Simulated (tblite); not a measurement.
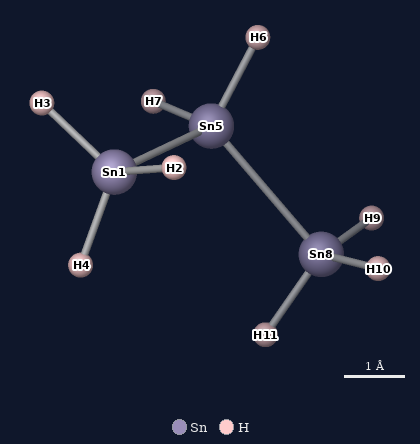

Fig. 1: The input geometry (ball-and-stick view, seen at a tilt; atoms are numbered from 1 in the order of the input). Sticks mark near contacts. Bond lengths as drawn: H–Sn 1.68 to 1.70 Å and Sn–Sn 2.90 to 2.91 Å.

Frequency calculation, with input and output: Sn$_{3}$H$_{8}$ (charge +1)

Sn$_{3}$H$_{8}$, charge +1, multiplicity 2, computed with GFN2-xTB harmonic vibrations, gas phase (tblite 0.8.0).

**Input file**
```
{"job": {"kind": "ir", "xc": "GFN2-xTB", "basis": "xTB"}, "charge": 1, "multiplicity": 2}
Sn    -1.616668     0.427783    -1.752856
H     -0.918609    -0.489127    -2.980008
H     -3.275181     0.208884    -1.593722
H     -1.164542     2.049265    -1.843226
Sn    -0.601255    -0.639664     0.758242
H     -0.836872    -2.325369     0.841927
H     -1.562137    -0.129944     2.070081
Sn     2.178350     0.139351     1.056077
H      2.591452    -0.550964     2.530839
H      3.017550    -0.504373    -0.254251
H      2.209966     1.822680     1.065045
```

The first line tells a small driver script what to run in tblite; the rest is the geometry in Å.

Hardware: 1 CPU thread, shared host.

Run as:
```bash
OMP_NUM_THREADS=1 python <driver script> task.json out
```

**Output**
```
mode    cm-1     km/mol
  1     -39.0      2.70
  2      -7.4      0.04
  3      26.4      0.04
  4      30.1      0.49
  5     101.7      0.29
  6     160.6     27.45
  7     167.6     72.32
  8     205.2      0.03
  9     273.4      3.02
 10     288.8      1.61
 11     294.9      0.27
 12     306.7      1.48
 13     543.0   1253.02
 14     573.5    367.35
 15     611.9     16.70
 16     621.0    209.94
 17     631.8    104.93
 18     635.8    182.86
 19     720.2    210.97
 20    1420.2      0.39
 21    1427.7      4.20
 22    1524.1    273.72
 23    1636.7    114.31
 24    1683.1     45.45
 25    1688.2    141.00
 26    1697.4    504.07
 27    1699.7    779.70
ZPE 113.743  H(298)-E 146.994  G(298)-E 5.626 kJ/mol  S 474.15 J/(mol K)
```

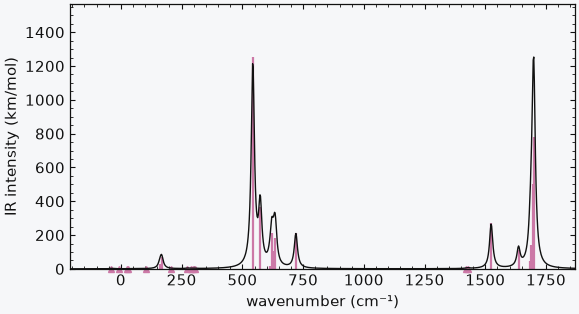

Fig. 2: Harmonic infrared spectrum, unscaled: sticks (degenerate modes added up, dark ones marked on the axis) with a Lorentzian envelope of 16 cm⁻¹ full width, scaled to the tallest stick; imaginary modes are drawn at negative wavenumbers. 27 modes from 39i to 1700 cm⁻¹, 1 imaginary beyond 8i (39i cm⁻¹): not a clean minimum; so soft a mode can be a shallow saddle, an incomplete relaxation or noise of the force constants. The strongest line is at 543 cm⁻¹ (1253 km/mol).

**Summary**

| quantity | value |
| --- | --- |
| outcome | converged |
| total energy | −268.7959 eV |
| zero-point energy | 27.1850 kcal/mol |
| peak memory | 0.3 GiB |

Timing: the GFN2-xTB harmonic vibrations run behind this (11 atoms in its input) took 0.33 s of wall time on one thread of Arm Neoverse V1. The machine was shared, so the time is rough.
